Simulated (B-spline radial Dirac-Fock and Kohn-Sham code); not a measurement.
Hs⁷⁺, configuration [Rn] 5f14 6d1. Level of theory: independent-particle rates on relativistic LDA orbitals of the hole state (multipoles to L = 3), energies from Dirac–Fock ΔSCF; calculated with a radial B-spline solver. Widths ruled by Coster–Kronig decay come out up to twice the measured ones in this model.

A figure with this caption is to be made: «X-ray emission lines that fill an N4 (4d3/2) hole, broadened by a Gaussian of 9.2 eV full width. Multiplet splitting by the open shell is left out.» What will it show?

The strongest line is N4-O6 at 1.3977 keV with 36.8 % of the photons, then N4-N6 at 577.0 eV (35 %), N4-O2 at 882.4 eV (21 %), N4-P2 at 1.3731 keV (4.4 %), N4-O3 at 1.0446 keV (1.9 %). The hole has a width of 6.12 eV and a fluorescence yield of 0.00238.

The result:

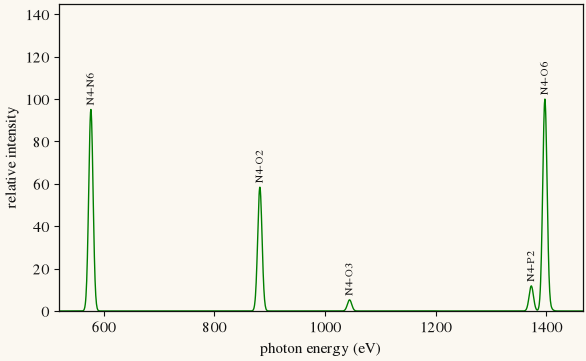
